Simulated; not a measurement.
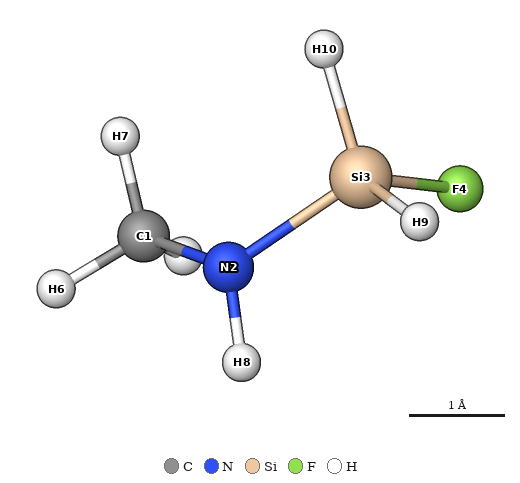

Fig. 1: The starting structure (ball-and-stick view, seen at a tilt; atoms are numbered from 1 in the order of the input). Bond lengths as drawn: C–H 1.09 to 1.10 Å, C–N 1.47 Å, F–Si 1.62 Å, H–N 1.02 Å, H–Si 1.42 Å and N–Si 1.73 Å.

**Geometry relaxation of CH6FNSi (charge +1) (part 1 of 3)**

- system: CH6FNSi, charge +1, multiplicity 2
- method: HF/STO-3G, UHF

The starting geometry was optimised with HF/STO-3G. Figures and captions count atoms from 1; the log counts them from 0 in places.

**Input file**
```yaml
crystal:
  periodic: [false, false, false]
  atoms:
    - {symbol: C, position_ang: [-0.819580, 0.859312, -0.692417]}
    - {symbol: "N", position_ang: [-0.490372, 0.065859, 0.501670]}
    - {symbol: Si, position_ang: [1.036214, -0.735877, 0.617751]}
    - {symbol: F, position_ang: [1.171074, -1.897238, -0.497376]}
    - {symbol: H, position_ang: [-1.001387, 0.256053, -1.588229]}
    - {symbol: H, position_ang: [-1.711855, 1.459868, -0.513367]}
    - {symbol: H, position_ang: [-0.001179, 1.543321, -0.916879]}
    - {symbol: H, position_ang: [-1.301306, -0.487531, 0.783446]}
    - {symbol: H, position_ang: [1.131511, -1.332516, 1.905895]}
    - {symbol: H, position_ang: [2.069780, 0.217451, 0.402607]}
basis:
  gaussian:
    orbitals: STO-3G
relax: {}
total_charge: 1
hamiltonian:
  xc: hf
magnetization:
  spin_polarized: true
  initial_magnetization: 1
```

Machine: 1 thread of Arm Neoverse V2, 112 GiB of memory available, shared host.

Run as:
```bash
dft run molecule.yaml --threads 1 --pin off --max-ram 3480MiB --events-out events.jsonl --progress --plain --runs-dir runs
```

**What the program printed**
```
The last accepted step is kept in runs//last_step.txt (removed where the run ends without a failure and the disk answers)
Functional definition: HF
  name "HF"
  exchange = exact_x
  correlation = 0
430 factors; integrals over basis functions are off by at most 1.4e-5 eV
mean field evaluation 1: about -13006.3554 eV, gradient 1.7e1 eV
mean field evaluation 2: about -13006.4523 eV, gradient 1.7e1 eV
mean field evaluation 4: about -13009.7944 eV, gradient 2.3e0 eV
mean field evaluation 8: about -13009.8984 eV, gradient 4.0e-4 eV
mean field -13009.89531043 eV, -478.1048342347 hartree, gradient 5.8e-5 eV, S^2 0.762607; 0 other end points of the search recorded, 0 dependent functions left out
the calculation of the forces begins
reference -13009.89531043 eV, -478.1048342347 hartree; 21, 20 occupied and 9, 10 virtual orbitals, 430 factors
relax step   1: F+E_penalty+E_count = -13009.89531043 eV  Δ(F+E_penalty+E_count) = +0.000e0 eV  max|allowed force component| = 5.488e0 eV/Å  Δτ_max = 0.0000 Å  (35 SCF iters, accepted)
these checks for a lower state are left out or cut short: starts, cluster_reference, orbital_swaps, neighbouring_geometries, increment
430 factors; integrals over basis functions are off by at most 1.7e-5 eV
mean field evaluation 16: about -13010.6058 eV, gradient 9.9e-5 eV
mean field -13010.60577522 eV, -478.1309433341 hartree, gradient 1.4e-5 eV, S^2 0.764698; 0 other end points of the search recorded, 0 dependent functions left out
[... from here on the field's lines of each further geometry are left out, up to the last ...]
relax step   2: F+E_penalty+E_count = -13010.60577522 eV  Δ(F+E_penalty+E_count) = -7.105e-1 eV  max|allowed force component| = 2.483e0 eV/Å  Δτ_max = 0.1798 Å  (32 SCF iters, accepted)
relax step   3: F+E_penalty+E_count = -13010.71752657 eV  Δ(F+E_penalty+E_count) = -1.118e-1 eV  max|allowed force component| = 8.227e-1 eV/Å  Δτ_max = 0.1125 Å  (35 SCF iters, accepted)
relax step   4: F+E_penalty+E_count = -13010.69496382 eV  Δ(F+E_penalty+E_count) = +2.256e-2 eV  max|allowed force component| = 9.595e-1 eV/Å  Δτ_max = 0.0899 Å  (36 SCF iters, rejected (line search))
relax step   5: F+E_penalty+E_count = -13010.73378651 eV  Δ(F+E_penalty+E_count) = -1.626e-2 eV  max|allowed force component| = 7.324e-2 eV/Å  Δτ_max = 0.0436 Å  (28 SCF iters, accepted)
relax step   6: F+E_penalty+E_count = -13010.73483898 eV  Δ(F+E_penalty+E_count) = -1.052e-3 eV  max|allowed force component| = 4.940e-2 eV/Å  Δτ_max = 0.0164 Å  (29 SCF iters, accepted)
relax step   7: F+E_penalty+E_count = -13010.73604485 eV  Δ(F+E_penalty+E_count) = -1.206e-3 eV  max|allowed force component| = 7.439e-2 eV/Å  Δτ_max = 0.0365 Å  (28 SCF iters, accepted)
relax step   8: F+E_penalty+E_count = -13010.73535599 eV  Δ(F+E_penalty+E_count) = +6.889e-4 eV  max|allowed force component| = 2.620e-1 eV/Å  Δτ_max = 0.1145 Å  (34 SCF iters, rejected (line search))
relax step   9: F+E_penalty+E_count = -13010.73770823 eV  Δ(F+E_penalty+E_count) = -1.663e-3 eV  max|allowed force component| = 4.914e-2 eV/Å  Δτ_max = 0.0518 Å  (28 SCF iters, accepted)
relax step  10: F+E_penalty+E_count = -13010.73820401 eV  Δ(F+E_penalty+E_count) = -4.958e-4 eV  max|allowed force component| = 1.803e-1 eV/Å  Δτ_max = 0.0976 Å  (34 SCF iters, accepted)
relax step  11: F+E_penalty+E_count = -13010.73967483 eV  Δ(F+E_penalty+E_count) = -1.471e-3 eV  max|allowed force component| = 6.537e-2 eV/Å  Δτ_max = 0.0065 Å  (29 SCF iters, accepted)
relax step  12: F+E_penalty+E_count = -13010.74046538 eV  Δ(F+E_penalty+E_count) = -7.905e-4 eV  max|allowed force component| = 3.859e-2 eV/Å  Δτ_max = 0.0497 Å  (28 SCF iters, accepted)
relax step  13: F+E_penalty+E_count = -13010.74092126 eV  Δ(F+E_penalty+E_count) = -4.559e-4 eV  max|allowed force component| = 4.508e-2 eV/Å  Δτ_max = 0.0612 Å  (27 SCF iters, accepted)
relax step  14: F+E_penalty+E_count = -13010.74108115 eV  Δ(F+E_penalty+E_count) = -1.599e-4 eV  max|allowed force component| = 3.001e-2 eV/Å  Δτ_max = 0.0214 Å  (28 SCF iters, accepted)
relax step  15: F+E_penalty+E_count = -13010.74127555 eV  Δ(F+E_penalty+E_count) = -1.944e-4 eV  max|allowed force component| = 2.631e-2 eV/Å  Δτ_max = 0.0299 Å  (28 SCF iters, accepted)
relax step  16: F+E_penalty+E_count = -13010.74150827 eV  Δ(F+E_penalty+E_count) = -2.327e-4 eV  max|allowed force component| = 6.660e-2 eV/Å  Δτ_max = 0.0732 Å  (36 SCF iters, accepted)
relax step  17: F+E_penalty+E_count = -13010.74176280 eV  Δ(F+E_penalty+E_count) = -2.545e-4 eV  max|allowed force component| = 9.164e-2 eV/Å  Δτ_max = 0.0308 Å  (28 SCF iters, accepted)
relax step  18: F+E_penalty+E_count = -13010.74234630 eV  Δ(F+E_penalty+E_count) = -5.835e-4 eV  max|allowed force component| = 1.145e-1 eV/Å  Δτ_max = 0.0340 Å  (28 SCF iters, accepted)
relax step  19: F+E_penalty+E_count = -13010.74310872 eV  Δ(F+E_penalty+E_count) = -7.624e-4 eV  max|allowed force component| = 1.568e-1 eV/Å  Δτ_max = 0.0521 Å  (27 SCF iters, accepted)
relax step  20: F+E_penalty+E_count = -13010.74401992 eV  Δ(F+E_penalty+E_count) = -9.112e-4 eV  max|allowed force component| = 1.896e-1 eV/Å  Δτ_max = 0.0441 Å  (27 SCF iters, accepted)
relax step  21: F+E_penalty+E_count = -13010.74522507 eV  Δ(F+E_penalty+E_count) = -1.205e-3 eV  max|allowed force component| = 2.356e-1 eV/Å  Δτ_max = 0.0609 Å  (35 SCF iters, accepted)
relax step  22: F+E_penalty+E_count = -13010.74652610 eV  Δ(F+E_penalty+E_count) = -1.301e-3 eV  max|allowed force component| = 2.865e-1 eV/Å  Δτ_max = 0.0609 Å  (36 SCF iters, accepted)
relax step  23: F+E_penalty+E_count = -13010.74799064 eV  Δ(F+E_penalty+E_count) = -1.465e-3 eV  max|allowed force component| = 3.168e-1 eV/Å  Δτ_max = 0.0597 Å  (27 SCF iters, accepted)
relax step  24: F+E_penalty+E_count = -13010.74994362 eV  Δ(F+E_penalty+E_count) = -1.953e-3 eV  max|allowed force component| = 3.481e-1 eV/Å  Δτ_max = 0.0624 Å  (36 SCF iters, accepted)
relax step  25: F+E_penalty+E_count = -13010.75207076 eV  Δ(F+E_penalty+E_count) = -2.127e-3 eV  max|allowed force component| = 3.848e-1 eV/Å  Δτ_max = 0.0692 Å  (35 SCF iters, accepted)
relax step  26: F+E_penalty+E_count = -13010.75435635 eV  Δ(F+E_penalty+E_count) = -2.286e-3 eV  max|allowed force component| = 4.101e-1 eV/Å  Δτ_max = 0.0618 Å  (36 SCF iters, accepted)
relax step  27: F+E_penalty+E_count = -13010.75712769 eV  Δ(F+E_penalty+E_count) = -2.771e-3 eV  max|allowed force component| = 4.283e-1 eV/Å  Δτ_max = 0.0741 Å  (34 SCF iters, accepted)
relax step  28: F+E_penalty+E_count = -13010.75975738 eV  Δ(F+E_penalty+E_count) = -2.630e-3 eV  max|allowed force component| = 4.362e-1 eV/Å  Δτ_max = 0.0683 Å  (35 SCF iters, accepted)
relax step  29: F+E_penalty+E_count = -13010.76263428 eV  Δ(F+E_penalty+E_count) = -2.877e-3 eV  max|allowed force component| = 4.164e-1 eV/Å  Δτ_max = 0.0716 Å  (34 SCF iters, accepted)
relax step  30: F+E_penalty+E_count = -13010.76560185 eV  Δ(F+E_penalty+E_count) = -2.968e-3 eV  max|allowed force component| = 3.609e-1 eV/Å  Δτ_max = 0.0662 Å  (36 SCF iters, accepted)
relax step  31: F+E_penalty+E_count = -13010.76900391 eV  Δ(F+E_penalty+E_count) = -3.402e-3 eV  max|allowed force component| = 1.888e-1 eV/Å  Δτ_max = 0.0677 Å  (36 SCF iters, accepted)
relax step  32: F+E_penalty+E_count = -13010.77109155 eV  Δ(F+E_penalty+E_count) = -2.088e-3 eV  max|allowed force component| = 7.080e-2 eV/Å  Δτ_max = 0.0616 Å  (36 SCF iters, accepted)
relax step  33: F+E_penalty+E_count = -13010.77216660 eV  Δ(F+E_penalty+E_count) = -1.075e-3 eV  max|allowed force component| = 1.035e-1 eV/Å  Δτ_max = 0.0797 Å  (34 SCF iters, accepted)
relax step  34: F+E_penalty+E_count = -13010.77297366 eV  Δ(F+E_penalty+E_count) = -8.071e-4 eV  max|allowed force component| = 1.553e-1 eV/Å  Δτ_max = 0.0312 Å  (27 SCF iters, accepted)
relax step  35: F+E_penalty+E_count = -13010.77355410 eV  Δ(F+E_penalty+E_count) = -5.804e-4 eV  max|allowed force component| = 3.386e-2 eV/Å  Δτ_max = 0.0352 Å  (28 SCF iters, accepted)
relax step  36: F+E_penalty+E_count = -13010.77381719 eV  Δ(F+E_penalty+E_count) = -2.631e-4 eV  max|allowed force component| = 2.653e-2 eV/Å  Δτ_max = 0.0231 Å  (28 SCF iters, accepted)
relax step  37: F+E_penalty+E_count = -13010.77391221 eV  Δ(F+E_penalty+E_count) = -9.502e-5 eV  max|allowed force component| = 1.560e-2 eV/Å  Δτ_max = 0.0214 Å  (28 SCF iters, accepted)
the calculation of the forces begins
reference -13010.77393918 eV, -478.1371232457 hartree; 21, 20 occupied and 9, 10 virtual orbitals, 431 factors
relax step  38: F+E_penalty+E_count = -13010.77393918 eV  Δ(F+E_penalty+E_count) = -2.697e-5 eV  max|allowed force component| = 3.052e-3 eV/Å  Δτ_max = 0.0146 Å  (28 SCF iters, accepted)
```

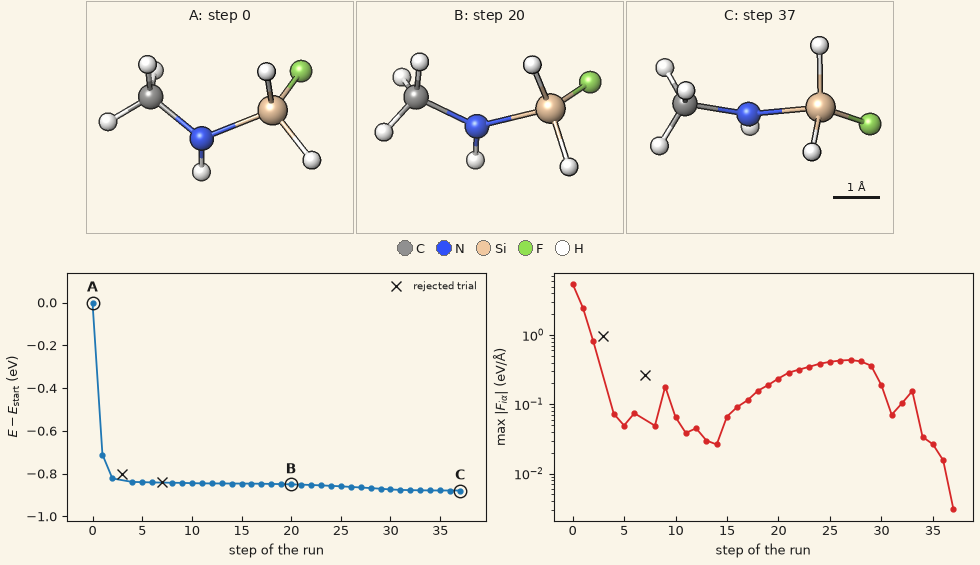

Fig. 2: Frames of the relaxation (ball-and-stick view, seen at a tilt) above the curves, on which the letters mark them (the first geometry is step 0 here and step 1 in the log).

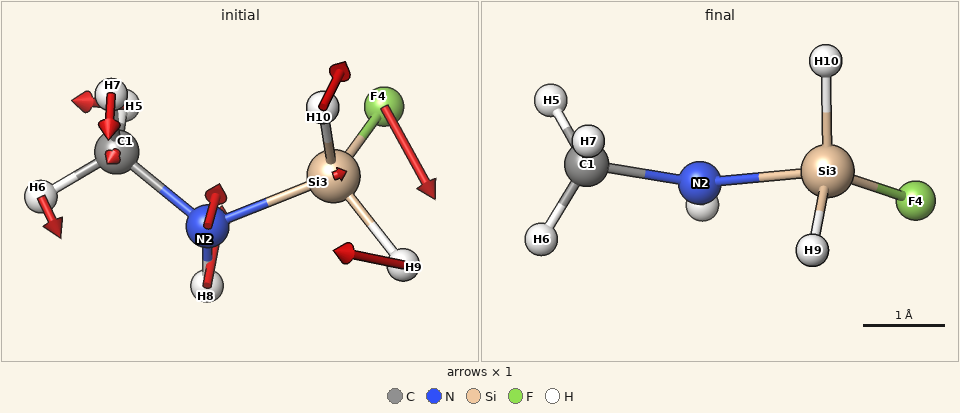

Fig. 3: Before (left) and after (right) the relaxation, at one scale (ball-and-stick view, seen at a tilt). The red arrows give the displacements, at true length. The atom that moves furthest after the best rigid fit is F4 (1.34 Å). Largest moves by element: F 1.34 Å, H 1.33 Å, N 0.78 Å, C 0.26 Å, Si 0.19 Å. Among the contacts that change: N2–Si3 1.728 → 1.875 Å, C1–N2 1.471 → 1.500 Å, N2–H8 1.021 → 1.050 Å, Si3–F4 1.616 → 1.598 Å. Among the angles that change: N2–Si3–F4 111.2° → 101.0°, C1–N2–Si3 120.2° → 127.2°, F4–Si3–H10 108.5° → 115.3°. After 37 geometry steps the energy has fallen by 0.879 eV. Largest force component: 5.5 eV/Å at the start, 0.0031 eV/Å at the end. The line search rejected the trial steps at points 3, 7 (counted from 0) and went back. (Atoms are counted from 1 in the order of the input.)

```
431 factors; integrals over basis functions are off by at most 1.4e-5 eV
mean field -13010.77393918 eV, -478.1371232457 hartree, gradient 1.3e-5 eV, S^2 0.764497; 1 other end points of the search recorded, 0 dependent functions left out
the calculation of the forces begins
reference -13010.77393918 eV, -478.1371232457 hartree; 21, 20 occupied and 9, 10 virtual orbitals, 431 factors
Total energy: -13010.77393918 eV, -478.1371232457 hartree
Atom 0 at    -0.910979     1.033802    -0.485559 Å, force    -0.001396     0.002721     0.000459 eV/Å
Atom 1 at    -0.428363    -0.345742    -0.149596 Å, force    -0.002186    -0.000773    -0.000794 eV/Å
Atom 2 at     1.228770    -0.817772     0.589746 Å, force     0.001826     0.000219     0.000294 eV/Å
Atom 3 at     1.081558    -2.406295     0.676578 Å, force     0.000473     0.002587    -0.000044 eV/Å
Atom 4 at    -1.145661     1.061614    -1.553240 Å, force     0.000777    -0.000046     0.002000 eV/Å
Atom 5 at    -1.816253     1.227841     0.096556 Å, force     0.002021    -0.000442    -0.002064 eV/Å
Atom 6 at    -0.136165     1.761187    -0.243721 Å, force    -0.002096    -0.002358    -0.000491 eV/Å
Atom 7 at    -1.139906    -1.083901    -0.373868 Å, force     0.000918     0.001206     0.000477 eV/Å
Atom 8 at     1.206514    -0.136709     1.839336 Å, force     0.001163    -0.001718    -0.002889 eV/Å
Atom 9 at     2.143385    -0.345324    -0.393131 Å, force    -0.001501    -0.001396     0.003052 eV/Å
Dipole moment:    -0.420208     0.516190    -0.223313 e Å
```

**Trajectory as extended XYZ (Å, eV, eV/Å), 38 frames, from step=1 to step=38**
```
10
Properties=species:S:1:pos:R:3:forces:R:3 step=1 energy=-13009.89531
C    -0.8196    0.8593   -0.6924   -0.3231   2.3759  -0.9818
N    -0.4904    0.0659    0.5017   -1.9994  -0.0038  -1.9141
Si    1.0362   -0.7359    0.6178    5.4877  -2.2295   1.1602
F     1.1711   -1.8972   -0.4974   -0.8748   0.3941  -0.1411
H    -1.0014    0.2561   -1.5882    0.0738  -0.6838   0.4167
H    -1.7119    1.4599   -0.5134   -0.1564  -0.1015   0.1954
H    -0.0012    1.5433   -0.9169    0.1698  -0.0597   0.1071
H    -1.3013   -0.4875    0.7834   -1.4398  -0.3136   1.1108
H     1.1315   -1.3325    1.9059   -0.5248   0.1951   0.1290
H     2.0698    0.2175    0.4026   -0.4130   0.4266  -0.0821
10
Properties=species:S:1:pos:R:3:forces:R:3 step=2 energy=-13010.60577
C    -0.8360    0.9153   -0.7288   -0.3052   0.1016  -0.0558
N    -0.4775   -0.0513    0.3658   -2.4828  -0.1213  -0.0269
Si    1.1433   -0.7951    0.6393    2.1577  -1.0072   0.3443
F     1.2452   -1.9667   -0.4644   -0.2863   0.3524   0.1511
H    -1.0749    0.3048   -1.6097    0.0447   0.0881   0.0411
H    -1.7178    1.5030   -0.4437    0.2422  -0.1744   0.0592
H     0.0129    1.5689   -0.9399    0.0124  -0.0877   0.0679
H    -1.3414   -0.4788    0.8402    0.9514   0.6656  -0.4866
H     1.0696   -1.3253    1.9706   -0.0546   0.3180  -0.2706
H     2.0595    0.2739    0.3735   -0.2795  -0.1352   0.1764
```

The run behind this (10 atoms in its input) took 40 s of wall time on one thread of Arm Neoverse V2. The machine was shared with other jobs. The program was a development build.
